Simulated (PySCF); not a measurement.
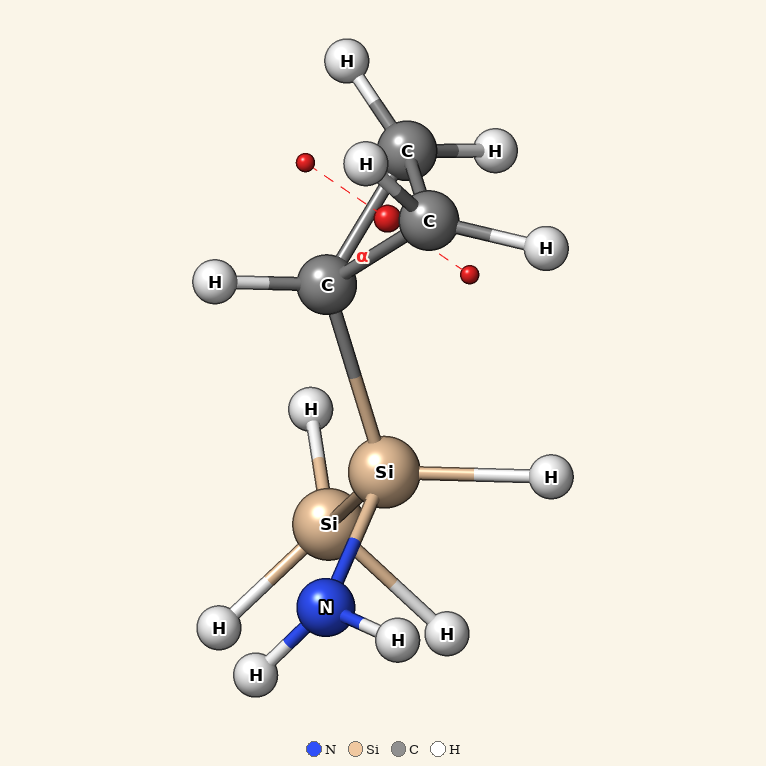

The small points mark where nucleus-independent chemical shifts (NICS) were computed: at the centre of each lettered ring and 1 Å above and below it. Geometry: a frame of a GFN2-xTB molecular-dynamics simulation, not a minimum. Properties computed with GIAO PBE0/pcSseg-1 NMR shielding, non-relativistic, gas phase (PySCF 2.14.0).

Give NICS(0), NICS(1) and the out-of-plane component NICS(1)zz for each ring (means of the two sides).

```tsv
ring	members	NICS(0)	NICS(1)	NICS(1)zz
α	C3	−45.2	−8.5	−23.9
```

Values in ppm.

Timing: the PBE0/pcSseg-1 NMR shielding run behind this (17 atoms in its input) needed 19 s on one thread (processor not recorded).
